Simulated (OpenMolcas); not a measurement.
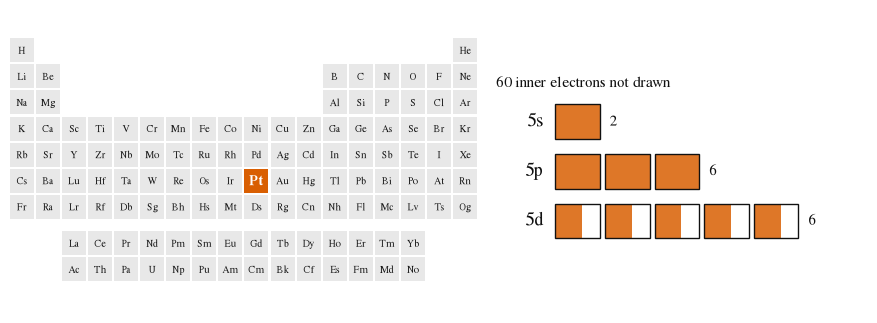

Left, the place of platinum in the periodic table; right, the outer shells of the leading configuration of the lowest level: a box for each of the 2l + 1 orbitals, shaded by the share of the shell that is filled, with the electron count at the right.

# Multiconfigurational calculation: Pt⁴⁺ complex (part 1 of 2)

- system: Pt⁴⁺ with 6 ligands (F; octahedron, 1.86 Å), neutralised by 6 outer point charges of +0.33 e, whose field is part of the energies.
- method: state-averaged CASSCF, active space 6 electrons in the shell 5d, basis ANO-RCC-VTZP on the metal and ANO-RCC-VDZP on the ligands, DKH2 scalar Hamiltonian, spin-orbit coupling by RASSI with atomic mean-field integrals (OpenMolcas)

### The input
```
&GATEWAY
Coord
7

Pt 0.0 0.0 0.0
F 1.860000 0.000000 0.000000
F 0.000000 1.860000 0.000000
F -1.860000 0.000000 0.000000
F 0.000000 -1.860000 0.000000
F 0.000000 0.000000 1.860000
F 0.000000 0.000000 -1.860000
Basis=Pt.ANO-RCC-VTZP,F.ANO-RCC-VDZP
Group=XYZ
NoMove
AngMom=0.0 0.0 0.0
AMFI
RICD
XField
3 Angstrom 0
4.460000 0.000000 0.000000 0.333333
0.000000 4.460000 0.000000 0.333333
0.000000 0.000000 4.460000 0.333333
&SEWARD
&RASSCF
FileOrb=start.orb
Symmetry=1
Spin=5
nActEl=6 0 0
Inactive=30 34
Ras2=5 0
CIRoot=5 5 1
SDav=5
CIMx=300
Iter=150 100
PrWF=0.3
OrbListing=Nothing
MaxOrb=0
LevShft=1.0
>>> COPY $Project.JobIph JOB001
&RASSCF
FileOrb=start.orb
Symmetry=1
Spin=3
nActEl=6 0 0
Inactive=30 34
Ras2=5 0
CIRoot=45 45 1
SDav=45
CIMx=300
Iter=150 100
PrWF=0.3
OrbListing=Nothing
MaxOrb=0
LevShft=1.0
>>> COPY $Project.JobIph JOB002
&RASSCF
FileOrb=start.orb
Symmetry=1
Spin=1
nActEl=6 0 0
Inactive=30 34
Ras2=5 0
CIRoot=50 50 1
SDav=50
CIMx=300
Iter=150 100
PrWF=0.3
OrbListing=Nothing
MaxOrb=0
LevShft=1.0
>>> COPY $Project.JobIph JOB003
&RASSI
NrOfJobIphs=3 5 45 50
1 2 3 4 5
1 2 3 4 5 6 7 8 9 10 11 12 13 14 15 16 17 18 19 20 21 22 23 24 25 26 27
28 29 30 31 32 33 34 35 36 37 38 39 40 41 42 43 44 45
1 2 3 4 5 6 7 8 9 10 11 12 13 14 15 16 17 18 19 20 21 22 23 24 25 26 27
28 29 30 31 32 33 34 35 36 37 38 39 40 41 42 43 44 45 46 47 48 49 50
IphNames
JOB001
JOB002
JOB003
EJob
SpinOrbit
DIPRint=1.0
SOCoupling=1000.0
Subsets=2
Property=9
'ANGMOM' 1 'ANGMOM' 2 'ANGMOM' 3 'MLTPL  1' 1 'MLTPL  1' 2 'MLTPL  1' 3
'AMFI' 1 'AMFI' 2 'AMFI' 3
SOProperty=3
'ANGMOM' 1 'ANGMOM' 2 'ANGMOM' 3
```

The file start.orb holds starting orbitals from an earlier step. A driver script formed the levels outside the program, from RASSI's spin-orbit matrix and the active-space energies, averaged over the components of each term or state.

Hardware: 1 thread of Arm Neoverse V2, 24 GiB of memory available, shared host.

Launched with:
```bash
OMP_NUM_THREADS=1 MOLCAS_MEM=2457 MOLCAS_PROJECT=a pymolcas a.inp > a.log  # once for each step of the input, in one work folder
```

### Log (extracts)
```
--- SEWARD ---
Basis set label: PT.ANO-RCC...8S7P5D3F1G.

      Electronic valence basis set:
      ------------------
      Associated Effective Charge  78.000000 au
      Associated Actual Charge     78.000000 au
      Nuclear Model: Point charge

      Shell  nPrim  nBasis  Cartesian Spherical Contaminant
         s      24       8        X
         p      21       7        X
         d      15       5                 X
         f      11       3                 X
         g       4       1                 X
                  Relativistic Douglas-Kroll-Hess integrals:
                    - DKH order of Hamiltonian: 2
                    - DKH order of Properties : 0
                  Atomic mean-field integrals
--- RASSCF ---
Wave function specifications:
      -----------------------------

      Number of closed shell electrons         128
      Number of electrons in active shells       6
      Max number of holes in RAS1 space          0
      Max nr of electrons in RAS3 space          0
      Number of inactive orbitals               64
      Number of active orbitals                  5
      Number of secondary orbitals              99
      Spin quantum number                      2.0
      State symmetry                             1
Orbital specifications:
      -----------------------

      Symmetry species                           1   2
                                                ag  au
      Frozen orbitals                            0   0
      Inactive orbitals                         30  34
      Active orbitals                            5   0
      RAS1 orbitals                              0   0
      RAS2 orbitals                              5   0
      RAS3 orbitals                              0   0
      Secondary orbitals                        49  50
      Deleted orbitals                           0   0
      Number of basis functions                 84  84
      Number of CSFs                             5
      Number of root(s) required                 5
      Iter CI   SX   CI       RASSCF       Energy    max ROT     max BLB   max BLB  Level Ln srch  Step   QN
          iter iter root      energy       change     param      element    value   shift minimum  type update
 Nr of preliminary CI iterations:   1
      Total energies have been shifted. Add               -18000.00 au
        1   1   12    0  -992.10833396    0.00E+00  -1.09E-01*  33  48 1  4.72E-01*  1.34   0.00    SX    NO
        2   1   13    0  -993.26266434   -1.15E+00* -1.13E-01*  33  48 1  1.38E-01*  0.97   0.00    SX    NO
        3   1   13    0  -993.49821562   -2.36E-01*  5.92E-02   30  33 1  6.12E-02*  0.79   0.00    SX    NO
        4   1   12    0  -993.53737778   -3.92E-02*  2.67E-02   30  33 1  2.73E-02*  0.73   0.00    SX    NO
        5   1   11    0  -993.54648573   -9.11E-03*  2.33E-02   30  33 1  1.51E-02*  0.71   1.99    LS   YES
        6   1   12    0  -993.54944006   -2.95E-03*  8.59E-03   13  38 2  1.36E-02*  0.70   1.14    QN   YES
        7   1   11    0  -993.55019423   -7.54E-04* -3.01E-03   13  48 2  5.54E-03*  0.70   1.06    QN   YES
        8   1   10    0  -993.55038496   -1.91E-04*  8.06E-04   31  52 1 -1.14E-03*  0.70   1.20    QN   YES
        9   1    9    0  -993.55040279   -1.78E-05* -3.73E-04   18  45 1 -3.39E-04*  0.70   1.21    QN   YES
       10   1    8    0  -993.55040492   -2.14E-06* -2.34E-04   22  52 2 -1.39E-04*  0.70   1.40    QN   YES
       11   1    8    0  -993.55040538   -4.62E-07*  8.81E-05   31  52 1  5.27E-05   0.70   1.24    QN   YES
       12   1    7    0  -993.55040544   -5.96E-08*  2.95E-05   34  44 2 -2.34E-05   0.70   1.31    QN   YES
       13   1    6    0  -993.55040545   -9.20E-09  -6.79E-06   30  54 1  7.85E-06   0.70   1.22    QN   YES
      Convergence after 13 iterations
       14   1    6    0  -993.55040545   -1.06E-09  -6.79E-06   18  59 1  3.14E-06   0.70   1.22    QN   YES
      Natural orbitals and occupation numbers for root  1
      sym 1:   1.000000   2.000000   1.000000   1.000000   1.000000
      Natural orbitals and occupation numbers for root  2
      sym 1:   1.000000   1.000000   1.000000   2.000000   1.000000
      Natural orbitals and occupation numbers for root  3
      sym 1:   2.000000   1.000000   1.000000   1.000000   1.000000
::    RASSCF root number  1 Total energy: -18993.61777615
::    RASSCF root number  2 Total energy: -18993.61777615
::    RASSCF root number  3 Total energy: -18993.61777615
::    RASSCF root number  4 Total energy: -18993.44934941
::    RASSCF root number  5 Total energy: -18993.44934940
--- RASSCF ---
Wave function specifications:
      -----------------------------

      Number of closed shell electrons         128
      Number of electrons in active shells       6
      Max number of holes in RAS1 space          0
      Max nr of electrons in RAS3 space          0
      Number of inactive orbitals               64
      Number of active orbitals                  5
      Number of secondary orbitals              99
      Spin quantum number                      1.0
      State symmetry                             1
Orbital specifications:
      -----------------------

      Symmetry species                           1   2
                                                ag  au
      Frozen orbitals                            0   0
      Inactive orbitals                         30  34
      Active orbitals                            5   0
      RAS1 orbitals                              0   0
      RAS2 orbitals                              5   0
      RAS3 orbitals                              0   0
      Secondary orbitals                        49  50
      Deleted orbitals                           0   0
      Number of basis functions                 84  84
      Number of CSFs                            45
      Number of root(s) required                45
      Iter CI   SX   CI       RASSCF       Energy    max ROT     max BLB   max BLB  Level Ln srch  Step   QN
          iter iter root      energy       change     param      element    value   shift minimum  type update
 Nr of preliminary CI iterations:   1
      Total energies have been shifted. Add               -18000.00 au
        1   1   10    0  -993.44886174    0.00E+00  -1.33E-02   26  34 1 -1.19E-02*  0.73   0.00    SX    NO
        2   1   11    0  -993.45030869   -1.45E-03*  7.93E-03   26  34 1 -7.13E-03*  0.72   0.00    SX    NO
        3   1   10    0  -993.45082848   -5.20E-04*  5.37E-03   26  34 1 -4.83E-03*  0.72   0.00    SX    NO
        4   1   10    0  -993.45103188   -2.03E-04*  3.49E-03   26  34 1 -3.14E-03*  0.72   0.00    SX    NO
        5   1    9    0  -993.45111491   -8.30E-05*  5.13E-03   26  34 1 -2.11E-03*  0.72   2.50    LS   YES
        6   1    9    0  -993.45117170   -5.68E-05* -1.54E-03   26  34 1 -5.91E-04*  0.72   1.23    QN   YES
        7   1    8    0  -993.45117562   -3.92E-06*  3.85E-04   22  33 1 -3.00E-04*  0.71   1.15    QN   YES
        8   1    8    0  -993.45117638   -7.64E-07*  2.91E-04   34  49 1  1.64E-04*  0.72   1.29    QN   YES
        9   1    7    0  -993.45117662   -2.40E-07*  4.65E-05   34  42 2 -2.69E-05   0.72   1.10    QN   YES
       10   1    6    0  -993.45117664   -1.38E-08*  5.17E-06   32  44 2 -1.27E-05   0.72   1.21    QN   YES
       11   1    5    0  -993.45117664   -1.93E-09   5.12E-06   33  43 2 -4.97E-06   0.72   1.34    QN   YES
      Convergence after 11 iterations
       12   1    5    0  -993.45117664   -4.40E-10   5.12E-06   24  51 1  2.19E-06   0.72   1.34    QN   YES
      Natural orbitals and occupation numbers for root  1
      sym 1:   1.989024   1.008337   1.003447   1.991048   0.008144
      Natural orbitals and occupation numbers for root  2
      sym 1:   1.008343   1.989018   1.003442   1.991048   0.008149
      Natural orbitals and occupation numbers for root  3
      sym 1:   1.991027   1.991044   0.006107   1.006335   1.005488
::    RASSCF root number  1 Total energy: -18993.70897356
::    RASSCF root number  2 Total energy: -18993.70897356
::    RASSCF root number  3 Total energy: -18993.70897356
::    RASSCF root number  4 Total energy: -18993.68304920
::    RASSCF root number  5 Total energy: -18993.68304920
::    RASSCF root number  6 Total energy: -18993.68304920
::    RASSCF root number  7 Total energy: -18993.54890776
::    RASSCF root number  8 Total energy: -18993.54890776
::    RASSCF root number  9 Total energy: -18993.54890776
::    RASSCF root number 10 Total energy: -18993.54714413
::    RASSCF root number 11 Total energy: -18993.54714413
::    RASSCF root number 12 Total energy: -18993.54714413
::    RASSCF root number 13 Total energy: -18993.53306360
::    RASSCF root number 14 Total energy: -18993.53306360
::    RASSCF root number 15 Total energy: -18993.53234934
::    RASSCF root number 16 Total energy: -18993.53234934
::    RASSCF root number 17 Total energy: -18993.53234934
::    RASSCF root number 18 Total energy: -18993.52199789
::    RASSCF root number 19 Total energy: -18993.52199789
::    RASSCF root number 20 Total energy: -18993.52199789
::    RASSCF root number 21 Total energy: -18993.47485866
::    RASSCF root number 22 Total energy: -18993.45756023
::    RASSCF root number 23 Total energy: -18993.45756023
::    RASSCF root number 24 Total energy: -18993.45756023
::    RASSCF root number 25 Total energy: -18993.38182360
::    RASSCF root number 26 Total energy: -18993.38182360
::    RASSCF root number 27 Total energy: -18993.37440601
::    RASSCF root number 28 Total energy: -18993.37440601
::    RASSCF root number 29 Total energy: -18993.37440601
::    RASSCF root number 30 Total energy: -18993.37100389
--- RASSCF ---
Wave function specifications:
      -----------------------------

      Number of closed shell electrons         128
      Number of electrons in active shells       6
      Max number of holes in RAS1 space          0
      Max nr of electrons in RAS3 space          0
      Number of inactive orbitals               64
      Number of active orbitals                  5
      Number of secondary orbitals              99
      Spin quantum number                      0.0
      State symmetry                             1
Orbital specifications:
      -----------------------

      Symmetry species                           1   2
                                                ag  au
      Frozen orbitals                            0   0
      Inactive orbitals                         30  34
      Active orbitals                            5   0
      RAS1 orbitals                              0   0
      RAS2 orbitals                              5   0
      RAS3 orbitals                              0   0
      Secondary orbitals                        49  50
      Deleted orbitals                           0   0
      Number of basis functions                 84  84
      Number of CSFs                            50
      Number of root(s) required                50
      Iter CI   SX   CI       RASSCF       Energy    max ROT     max BLB   max BLB  Level Ln srch  Step   QN
          iter iter root      energy       change     param      element    value   shift minimum  type update
 Nr of preliminary CI iterations:   1
      Total energies have been shifted. Add               -18000.00 au
        1   1   10    0  -993.40272743    0.00E+00  -5.81E-03   26  34 1 -5.24E-03*  0.70   0.00    SX    NO
        2   1   11    0  -993.40309160   -3.64E-04*  3.39E-03   26  34 1 -3.06E-03*  0.70   0.00    SX    NO
        3   1   10    0  -993.40322164   -1.30E-04*  2.35E-03   26  34 1 -2.12E-03*  0.70   0.00    SX    NO
        4   1    9    0  -993.40327279   -5.11E-05*  1.51E-03   26  34 1 -1.36E-03*  0.70   0.00    SX    NO
        5   1    9    0  -993.40329389   -2.11E-05*  2.25E-03   26  34 1 -9.29E-04*  0.70   2.50    LS   YES
        6   1    8    0  -993.40330844   -1.46E-05* -7.31E-04   14  50 2 -3.10E-04*  0.70   1.23    QN   YES
        7   1    8    0  -993.40330957   -1.13E-06*  2.03E-04   13  46 2  2.14E-04*  0.70   0.98    QN   YES
        8   1    7    0  -993.40330980   -2.35E-07* -1.62E-04   23  35 1  8.08E-05   0.70   1.23    QN   YES
        9   1    6    0  -993.40330987   -6.47E-08* -3.51E-05   19  38 2  1.83E-05   0.70   1.24    QN   YES
       10   1    5    0  -993.40330987   -4.31E-09   2.77E-06   32  43 2 -7.07E-06   0.70   1.15    QN   YES
      Convergence after 10 iterations
       11   1    5    0  -993.40330987   -5.20E-10   2.77E-06   32  43 2 -2.99E-06   0.70   1.15    QN   YES
      Natural orbitals and occupation numbers for root  1
      sym 1:   1.994703   1.994703   0.007946   1.994703   0.007946
      Natural orbitals and occupation numbers for root  2
      sym 1:   1.032258   1.965150   0.037203   1.996509   0.968879
      Natural orbitals and occupation numbers for root  3
      sym 1:   1.968248   1.029129   0.972007   1.996535   0.034081
::    RASSCF root number  1 Total energy: -18993.84165678
::    RASSCF root number  2 Total energy: -18993.68329388
::    RASSCF root number  3 Total energy: -18993.68329388
::    RASSCF root number  4 Total energy: -18993.68329388
::    RASSCF root number  5 Total energy: -18993.63663785
::    RASSCF root number  6 Total energy: -18993.63663785
::    RASSCF root number  7 Total energy: -18993.63663785
::    RASSCF root number  8 Total energy: -18993.51851621
::    RASSCF root number  9 Total energy: -18993.51851621
::    RASSCF root number 10 Total energy: -18993.51851621
::    RASSCF root number 11 Total energy: -18993.51367846
::    RASSCF root number 12 Total energy: -18993.51367846
::    RASSCF root number 13 Total energy: -18993.50946991
::    RASSCF root number 14 Total energy: -18993.48728808
::    RASSCF root number 15 Total energy: -18993.48728808
::    RASSCF root number 16 Total energy: -18993.48728808
::    RASSCF root number 17 Total energy: -18993.48483053
::    RASSCF root number 18 Total energy: -18993.48483052
::    RASSCF root number 19 Total energy: -18993.48483052
::    RASSCF root number 20 Total energy: -18993.48013443
::    RASSCF root number 21 Total energy: -18993.44568197
::    RASSCF root number 22 Total energy: -18993.44568197
::    RASSCF root number 23 Total energy: -18993.42038165
::    RASSCF root number 24 Total energy: -18993.42038165
::    RASSCF root number 25 Total energy: -18993.42038165
::    RASSCF root number 26 Total energy: -18993.37999673
::    RASSCF root number 27 Total energy: -18993.37999673
::    RASSCF root number 28 Total energy: -18993.35598774
::    RASSCF root number 29 Total energy: -18993.34070209
::    RASSCF root number 30 Total energy: -18993.34001173
```

(Continued in part 2.) Outcome of the run: converged.

Time and hardware: the OpenMolcas run behind this (7 atoms in its input) took 56 s on one thread of Arm Neoverse V2. The machine was shared, so the time is rough.
